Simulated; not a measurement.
**Single-point calculation of YIr$_{2}$Si$_{2}$**

- system: YIr$_{2}$Si$_{2}$ (I4/mmm, 5 atoms in the cell)
- method: DFT PBE, spin-orbit coupling, plane waves, PAW

It belongs to a series of runs on one base structure; here: spin-orbit coupling: topological invariants. Figures and captions count atoms from 1; the log counts them from 0 in places.

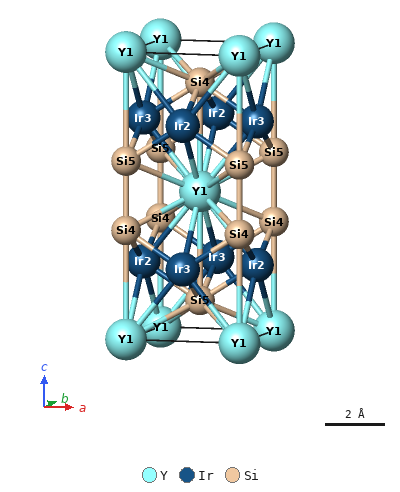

The structure (ball-and-stick view of the cell 2 times as large as that of the calculation, set on its symmetry axes, seen slightly off an axis; atoms are numbered from 1 in the order of the input).

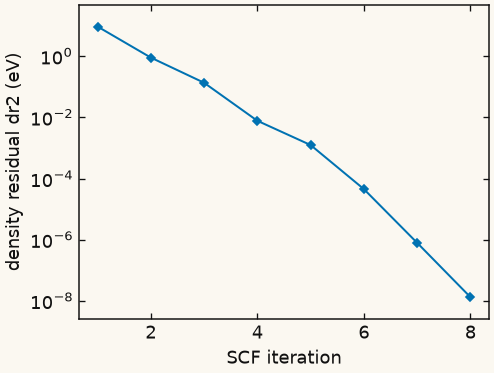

Convergence of the self-consistent field: density residual dr2 against the SCF iteration. The residual falls at every step.

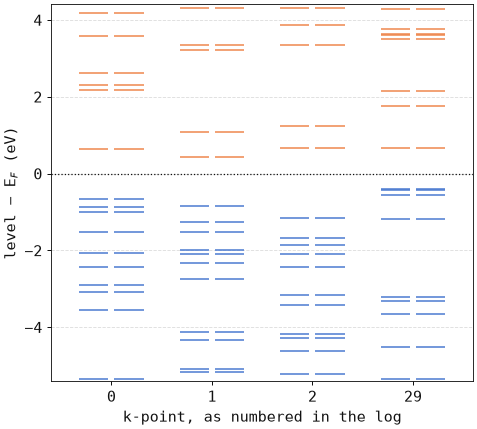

Kohn–Sham levels near the Fermi level (dotted) at the few k-points that the log prints; levels within 0.02 eV of each other stand side by side. The system is metallic on the full mesh.

These pictures come from the run below.

## The input
```yaml
crystal:
  lattice:
    - [-2.026218862, 2.026218862, 4.9465507189]
    - [2.026218862, -2.026218862, 4.9465507189]
    - [2.026218862, 2.026218862, -4.9465507189]
  atoms:
    - { symbol: "Y", position: [0.0, 0.0, 0.0] }
    - { symbol: Ir, position: [0.75, 0.25, 0.5] }
    - { symbol: Ir, position: [0.25, 0.75, 0.5] }
    - { symbol: Si, position: [0.3792062928, 0.3792062928, 0.0] }
    - { symbol: Si, position: [0.6207937072, 0.6207937072, 0.0] }
basis:
  ecutwfc: 420
  ecutrho_ratio: 4
kpoints:
  mp_grid: { grid: [6, 6, 6] }
hamiltonian:
  xc: pbe
scf:
  occupations: { method: gaussian, width: 0.05 }
output:
  forces: true
  stress: true
  eigenvalues: true
  populations: true
  topological_invariants: true
magnetization:
  noncollinear: true
  spin_orbit: true
```

Run as:
```bash
dft run input.yaml --threads 8 --pin off --max-ram 15360MiB --backend cpu --events-out ev --progress --plain --runs-dir out
```

## The program's output
```
band count auto-derived: 80 (N_el = 53.0; filled up to band 53; 64 without output.topological_invariants, output.pair_interaction, output.eigenstates.de_dk, output.active_space.bands or, under a hybrid functional, output.transmission)
Engine: dft, x86_64-unknown-linux-gnu
Pseudopotentials: kind: paw_fr
Pseudopotential: Y, paw_fr, valence charge 11, recommended cutoff 420 eV (normal), Y.paw#standard-fr
Pseudopotential: Ir, paw_fr, valence charge 17, recommended cutoff 420 eV (normal), Ir.paw#standard-fr
Pseudopotential: Si, paw_fr, valence charge 4, recommended cutoff 420 eV (normal), Si.paw#standard-fr
Functional definition: PBE
  parameter kappa = 0.804
  parameter beta = 0.06672455060314922
  exchange = pbe_x(kappa = kappa, mu = beta*pi^2/3)
  correlation = pbe_c(beta = beta)
non-collinear run that drives no moment, with spin-orbit: no starting moment large enough to seed its density (crystal.atoms[].spin), no starting occupations that ask for one, no magnetisation constraint and no magnetic field, so the semilocal B_xc is pinned to zero
Crystal: 5 atoms, lattice volume = 81.233 Å³
Basis set: ecut = 420 eV, 1621 PW (Γ), exchange–correlation on 80×80×80 points (8 copies of the dense FFT grid, shifted against one another)
Bands: 80, of which v1, the nominal top of the filled ones, is band 53 counted from 1 (52 counted from 0)
Symmetry: 16 space group operations + 16 with time reversal
Magnetic group: BNS 139.532 (UNI 1192), of the structure as read, at distance tolerance 4.3e-5 Å
k-points: 30 of 216
Projection manifold: j_resolved (fully-relativistic pseudo-atomic orbitals)
Non-local potential: Y, projectors of the file, l = 0: 3, l = 1: 4, l = 2: 4, l = 3: 2
Non-local potential: Ir, projectors of the file, l = 0: 3, l = 1: 4, l = 2: 4, l = 3: 2
Non-local potential: Si, projectors of the file, l = 0: 2, l = 1: 4, l = 2: 4
PAW form: soft (Blöchl's): semilocal exchange-correlation on the pseudo side does not see the compensation charge
PAW one-centre angular grid: Y, 590 points (default); XC on 64 Gauss nodes
PAW one-centre angular grid: Ir, 590 points (default); XC on 64 Gauss nodes
PAW one-centre angular grid: Si, 110 points (default); XC on 64 Gauss nodes
Initial density: superposition of atomic densities (chi_scale 0.1, normalization cell, long waves kept (reshape's long-wave potential 0.00 eV rms))
Initial wavefunctions: pseudopotential atomic-orbital guess
Functional: x = pbe(κ = 0.804, μ = 0.2195149727645171), c = pbe(β = 0.06672455060314922)
SCF iter   1: F=—  HF=-29062.310432 eV  |F-HF|=—  |Δ(HF+E_count)|=         —  Δρ=7.99e-2  dr2=9.37e0  dr2_m=0.00e0 (ungated)  ethr=3.10e-3  |M|=0.00e0 ∫|m|=0.00e0 μB  |m|>n=0.0e0 m-floor=0.0e0 τ_xc=0.0e0  β_m=0.30  ⟨swp⟩=5.1  Hψ=5001  notcnv=0  defer=240
preconditioner: auto → Resta (q_TF=auto, 2.541 Å⁻¹)  ε∞=5.4  [insulator: Δε(μ)=0.054 eV  Ē_g=11.312 eV  σ=0.050 eV  W_gap=0.56  n_scr=32 (ndim 8)  ℏωp=23.7 eV  f_vac=0.000  D(μ)=2.52/eV (n_scr^D=14)  ε∞_Penn≈5.4]
spin=Noncollinear: Resta preconditioning applied to the charge; magnetization (m_x, m_y, m_z) channels mix plain (no charge-response kernel on spin).
SCF iter   2: F=—  HF=-29060.850997 eV  |F-HF|=—  |Δ(HF+E_count)|=    1.46e0  Δρ=3.37e-2  dr2=9.05e-1  dr2_m=0.00e0 (ungated)  ethr=3.10e-3  |M|=0.00e0 ∫|m|=0.00e0 μB  |m|>n=0.0e0 m-floor=0.0e0 τ_xc=0.0e0  β_m=0.36  ⟨swp⟩=2.2  Hψ=1816  notcnv=0  defer=642
preconditioner: auto → Kerker (q_TF=auto, 2.541 Å⁻¹)  [metal: Δε(μ)=0.039 eV  Ē_g=12.527 eV  σ=0.050 eV  W_gap=0.37  n_scr=32 (ndim 8)  ℏωp=24.4 eV  f_vac=0.000  D(μ)=2.05/eV (n_scr^D=10)]
spin=Noncollinear: Kerker preconditioning applied to the charge; magnetization (m_x, m_y, m_z) channels mix plain (no charge-response kernel on spin).
SCF iter   3: F=—  HF=-29060.695426 eV  |F-HF|=—  |Δ(HF+E_count)|=   1.56e-1  Δρ=1.69e-2  dr2=1.36e-1  dr2_m=0.00e0 (ungated)  ethr=1.71e-3  |M|=0.00e0 ∫|m|=0.00e0 μB  |m|>n=0.0e0 m-floor=0.0e0 τ_xc=0.0e0  β_m=0.68  ⟨swp⟩=2.0  Hψ=1266  notcnv=0  defer=642
SCF iter   4: F=—  HF=-29060.668577 eV  |F-HF|=—  |Δ(HF+E_count)|=   2.68e-2  Δρ=2.29e-3  dr2=7.77e-3  dr2_m=0.00e0 (ungated)  ethr=2.57e-4  |M|=0.00e0 ∫|m|=0.00e0 μB  |m|>n=0.0e0 m-floor=0.0e0 τ_xc=0.0e0  β_m=0.73  ⟨swp⟩=2.4  Hψ=1769  notcnv=0  defer=652
SCF iter   5: F=—  HF=-29060.667198 eV  |F-HF|=—  |Δ(HF+E_count)|=   1.38e-3  Δρ=9.49e-4  dr2=1.25e-3  dr2_m=0.00e0 (ungated)  ethr=1.47e-5  |M|=0.00e0 ∫|m|=0.00e0 μB  |m|>n=0.0e0 m-floor=0.0e0 τ_xc=0.0e0  β_m=0.87  ⟨swp⟩=2.0  Hψ=1162  notcnv=0  defer=652
SCF iter   6: F=—  HF=-29060.666916 eV  |F-HF|=—  |Δ(HF+E_count)|=   2.83e-4  Δρ=1.72e-4  dr2=4.53e-5  dr2_m=0.00e0 (ungated)  ethr=2.36e-6  |M|=0.00e0 ∫|m|=0.00e0 μB  |m|>n=0.0e0 m-floor=0.0e0 τ_xc=0.0e0  β_m=0.93  ⟨swp⟩=2.4  Hψ=1320  notcnv=0  defer=652
SCF iter   7: F=—  HF=-29060.666850 eV  |F-HF|=—  |Δ(HF+E_count)|=   6.52e-5  Δρ=2.82e-5  dr2=7.93e-7  dr2_m=0.00e0 (ungated)  ethr=8.55e-8  |M|=0.00e0 ∫|m|=0.00e0 μB  |m|>n=0.0e0 m-floor=0.0e0 τ_xc=0.0e0  β_m=0.97  ⟨swp⟩=1.8  Hψ=1195  notcnv=0  defer=652
SCF iter   8: F=-29060.666850 eV  HF=-29060.666850 eV  |F-HF|=1.42e-9  |Δ(HF+E_count)|=   4.47e-9  Δρ=4.89e-6  dr2=1.33e-8  dr2_m=0.00e0 (ungated)  ethr=1.89e-10  |M|=0.00e0 ∫|m|=0.00e0 μB  |m|>n=0.0e0 m-floor=0.0e0 τ_xc=0.0e0  ⟨swp⟩=11.3  Hψ=6467  notcnv=0
Converged-ψ floor refinement (derivative, response, wavefunction or occupation consumer): ⟨swp⟩=6.4  Hψ=9051  notcnv=0
SCF 1 converged in 8 iterations: F = -29060.666850 eV  dr2 = 1.33e-8
  greatest PAW one-centre occupation: 1.000 electrons in one spin orbital (limit 2), on the Ir atom at site 2 (counted from 0), in its partial waves of l = 0
SCF converged after 8 iterations
Magnetization: |M| = 0.0000 μB,  M = (+0.0000, +0.0000, +0.0000) μB
Absolute magnetization: 0.0000 μB (∫|m|)
  site 0: m = (+0.0000, +0.0000, +0.0000) μB, |m| = 0.0000 μB  (R = 1.28 Å)
  site 1: m = (+0.0000, +0.0000, +0.0000) μB, |m| = 0.0000 μB  (R = 0.99 Å)
  site 2: m = (+0.0000, +0.0000, +0.0000) μB, |m| = 0.0000 μB  (R = 0.99 Å)
  site 3: m = (+0.0000, +0.0000, +0.0000) μB, |m| = 0.0000 μB  (R = 0.99 Å)
  site 4: m = (+0.0000, +0.0000, +0.0000) μB, |m| = 0.0000 μB  (R = 0.99 Å)
Free energy (F): -29060.666850 eV
Harris-Foulkes:  -29060.666850 eV  (|F-HF|=1.42e-9)
Internal energy: -29060.663124 eV  (E = F + TS)
E sigma→0 (E₀):  -29060.664987 eV
Entropy (-TS):   -0.003727 eV (-0.745 meV/atom)
Fermi energy:    16.615496 eV
--- Per-component energies (eV) ---
  E_band       = -441.844621
  E_kinetic    = 1643.522394
  E_local      = -4322.723538  (includes V_loc(G=0)·N_el)
  E_nonlocal   = 227.702604
  E_hartree    = 1713.894419
  E_xc         = -825.966502
  E_vxc        = -901.503572  (∫ρ·V_xc dr)
  E_paw        = -22349.439700  (= ΣΔE_a)
  E_vpaw       = -516.635490  (= ΣTr[D̂ρ^β])
  E_aug_tail   = 0.000177  (compensation charges beyond the density's cutoff)
  E_ewald      = -5147.652978
  E_smearing   = -0.003727  (= −TS)
  E_closure    = -0.000000  (closes the sum)
  Σ components = -29060.666850   (vs F -29060.666850, Δ=0.00e0)
--- Forces (eV/Å), atoms counted from 1 ---
  atom   1  Y      0.00000000     0.00000000    -0.00000000
  atom   2  Ir     0.00000000     0.00000000     0.00000000
  atom   3  Ir     0.00000000     0.00000000     0.00000000
  atom   4  Si     0.00000000     0.00000000     0.05084170
  atom   5  Si     0.00000000     0.00000000    -0.05084170
  max |Σ_I F_I| component: 2.08e-17 eV/Å
--- Stress (GPa, compression-positive) ---
        3.784806      -0.000000       0.000000
       -0.000000       3.784806       0.000000
        0.000000      -0.000000       4.353637
  P = ⅓ Tr σ = 3.9744 GPa (39.744 kbar)
--- Band table (eV; the first three rows and the last of 30) ---
  k-point 0: bands = ["-75.6401", "-75.6401", "-75.6187", "-75.6187", "-42.6022", "-42.6022", "-42.5325", "-42.5325", "-29.2938", "-29.2938", "-29.0478", "-29.0478", "-29.0043", "-29.0043", "-28.9981", "-28.9981", "-25.8770", "-25.8770", "-6.8882", "-6.8882", "-5.4640", "-5.4640", "-5.4510", "-5.4510", "4.6880", "4.6880", "7.9309", "7.9309", "9.3528", "9.3528", "10.9505", "10.9505", "11.0257", "11.0257", "11.2765", "11.2765", "13.0677", "13.0677", "13.5443", "13.5443", "13.7262", "13.7262", "14.1748", "14.1748", "14.5584", "14.5584", "15.0898", "15.0898", "15.6214", "15.6214", "15.7468", "15.7468", "15.9638", "15.9638", "17.2682", "17.2682", "18.7973", "18.7973", "18.9323", "18.9323", "19.2274", "19.2274", "20.1953", "20.1953", "20.7872", "20.7872", "21.1605", "21.1605", "22.0990", "22.0990", "22.4022", "22.4022", "24.5747", "24.5747", "25.1230", "25.1230", "25.6605", "25.6605", "25.7625", "25.7625"]
  k-point 1: bands = ["-75.6374", "-75.6374", "-75.6214", "-75.6214", "-42.5937", "-42.5937", "-42.5414", "-42.5414", "-29.2625", "-29.2625", "-29.0561", "-29.0561", "-29.0391", "-29.0391", "-28.9914", "-28.9914", "-25.8743", "-25.8743", "-6.9021", "-6.9021", "-5.4818", "-5.4818", "-5.4705", "-5.4705", "5.2260", "5.2260", "8.1530", "8.1530", "9.7170", "9.7170", "10.6395", "10.6395", "11.4455", "11.4455", "11.5251", "11.5251", "12.2793", "12.2793", "12.4849", "12.4849", "13.8661", "13.8661", "14.2926", "14.2926", "14.5337", "14.5337", "14.6285", "14.6285", "15.0913", "15.0913", "15.3465", "15.3465", "15.7797", "15.7797", "17.0433", "17.0433", "17.6858", "17.6858", "19.8409", "19.8409", "19.9615", "19.9615", "20.9310", "20.9310", "21.2372", "21.2372", "21.2917", "21.2917", "22.7566", "22.7566", "23.3523", "23.3523", "23.6611", "23.6611", "23.9485", "23.9485", "24.7430", "24.7430", "26.3371", "26.3371"]
  k-point 2: bands = ["-75.6320", "-75.6320", "-75.6267", "-75.6267", "-42.5768", "-42.5768", "-42.5593", "-42.5593", "-29.2210", "-29.2210", "-29.1604", "-29.1604", "-28.9991", "-28.9991", "-28.9752", "-28.9752", "-25.8688", "-25.8688", "-6.9276", "-6.9276", "-5.5341", "-5.5341", "-5.4823", "-5.4823", "6.2997", "6.2997", "8.5146", "8.5146", "9.4503", "9.4503", "10.3595", "10.3595", "11.4102", "11.4102", "12.0045", "12.0045", "12.3436", "12.3436", "12.4327", "12.4327", "13.1974", "13.1974", "13.4586", "13.4586", "14.1897", "14.1897", "14.5121", "14.5121", "14.7679", "14.7679", "14.9261", "14.9261", "15.4580", "15.4580", "17.2906", "17.2906", "17.8488", "17.8488", "19.9627", "19.9627", "20.4861", "20.4861", "20.9251", "20.9251", "21.1203", "21.1203", "21.7132", "21.7132", "21.8863", "21.8863", "22.0684", "22.0684", "24.4591", "24.4591", "24.6537", "24.6537", "25.8364", "25.8364", "26.0591", "26.0591"]
  k-point 29: bands = ["-75.6401", "-75.6401", "-75.6187", "-75.6187", "-42.6022", "-42.6022", "-42.5325", "-42.5325", "-29.2938", "-29.2938", "-29.0477", "-29.0477", "-29.0043", "-29.0043", "-28.9998", "-28.9998", "-25.8742", "-25.8742", "-6.8931", "-6.8931", "-5.4833", "-5.4833", "-5.4481", "-5.4481", "5.8653", "5.8653", "6.2639", "6.2639", "9.7117", "9.7117", "10.9548", "10.9548", "10.9900", "10.9900", "11.2725", "11.2725", "12.1021", "12.1021", "12.9556", "12.9556", "13.2955", "13.2955", "13.3983", "13.3983", "15.4417", "15.4417", "16.0663", "16.0663", "16.1805", "16.1805", "16.2020", "16.2020", "17.2697", "17.2697", "18.3668", "18.3668", "18.7725", "18.7725", "20.1188", "20.1188", "20.2268", "20.2268", "20.2617", "20.2617", "20.3933", "20.3933", "20.8972", "20.8972", "21.7945", "21.7945", "22.4016", "22.4016", "22.5654", "22.5654", "22.5675", "22.5675", "23.0610", "23.0610", "23.1303", "23.1303"]
--- Löwdin populations: 5 sites ---
  site symbol       q [e]
     0      Y     10.7093
     1     Ir     16.6668
     2     Ir     16.6668
     3     Si      4.1987
     4     Si      4.1987
  spilling = 0.010563 (of n_electrons = 53.000000)
--- Topological invariants of the lowest 53 bands, as many as the electrons (of this functional, at the state reached) ---
  no Z2 indices: the filled and the empty bands touch
  bands 53 and 54 are not found separated in these cells of the mesh, within one of each symmetry-equivalent set of those that the search began with, neighbours on one line: 63
    smallest gap kept 0 eV, known to 5.2e-4 eV, at k = (0.3333, 0.5000, 0.3333) in reciprocal vectors, cells: 63
  smallest direct gap kept (no minimum is searched for): 0 eV, known to 5.2e-4 eV, at k = (0.0000, 0.0000, 0.0000) in reciprocal vectors
  plane       ν
  k1 = 0      –   in a cell that reaches it, or an image of one, bands 53 and 54 touch: smallest gap kept 0 eV, known to 5.2e-4 eV, at k = (0.0000, 0.0000, 0.0000) in reciprocal vectors
  k1 = 1/2    –   in a cell that reaches it, or an image of one, bands 53 and 54 touch: smallest gap kept 0 eV, known to 5.2e-4 eV, at k = (0.0000, 0.5000, 0.0000) in reciprocal vectors
  k2 = 0      –   in a cell that reaches it, or an image of one, bands 53 and 54 touch: smallest gap kept 0 eV, known to 5.2e-4 eV, at k = (0.0000, 0.0000, 0.0000) in reciprocal vectors
  k2 = 1/2    –   in a cell that reaches it, or an image of one, bands 53 and 54 touch: smallest gap kept 0 eV, known to 5.2e-4 eV, at k = (0.0000, 0.5000, 0.0000) in reciprocal vectors
  k3 = 0      –   in a cell that reaches it, or an image of one, bands 53 and 54 touch: smallest gap kept 0 eV, known to 5.2e-4 eV, at k = (0.0000, 0.0000, 0.0000) in reciprocal vectors
  k3 = 1/2    –   in a cell that reaches it, or an image of one, bands 53 and 54 touch: smallest gap kept 0 eV, known to 5.2e-4 eV, at k = (0.0000, 0.0000, 0.5000) in reciprocal vectors
```

## File populations.tsv
```
# site	symbol	l	j	q
# orbitals = lowdin
# n_electrons = 53.000000
# spilling = 0.010563
0	Y	0_4S	0.5	1.971821
0	Y	0_5S	0.5	0.484932
0	Y	1_4P	0.5	1.996558
0	Y	1_4P	1.5	3.990663
0	Y	2_4D	1.5	0.940145
0	Y	2_4D	2.5	1.325147
1	Ir	0_5S	0.5	1.968942
1	Ir	0_6S	0.5	0.646988
1	Ir	1_5P	0.5	1.996595
1	Ir	1_5P	1.5	3.988330
1	Ir	2_5D	1.5	3.376811
1	Ir	2_5D	2.5	4.689090
2	Ir	0_5S	0.5	1.968942
2	Ir	0_6S	0.5	0.646988
2	Ir	1_5P	0.5	1.996595
2	Ir	1_5P	1.5	3.988330
2	Ir	2_5D	1.5	3.376811
2	Ir	2_5D	2.5	4.689090
3	Si	0_3S	0.5	1.221348
3	Si	1_3P	0.5	0.989545
3	Si	1_3P	1.5	1.987799
4	Si	0_3S	0.5	1.221348
4	Si	1_3P	0.5	0.989545
4	Si	1_3P	1.5	1.987799
```

## Key numbers

| quantity | value |
| --- | --- |
| outcome | converged |
| space group (tolerance 0.01 Å) | I4/mmm (139) |
| electrons treated | 53 |
| free energy | −29060.6669 eV |
| Fermi energy | 16.615 eV |
| gap on the k-point mesh | none (metallic) |
| net moment of the cell | 0.00 μB |
| integrated absolute moment | 0.00 μB |
| pressure | 3.97 GPa |
| largest force (length of the vector) | 0.051 eV/Å |
| hardware | 8 threads of Intel Xeon (Sapphire Rapids), 32 GiB of memory available, shared host |
| wall time | 5.2 s (CPU time 35 s) |
| peak memory | 1.2 GiB |
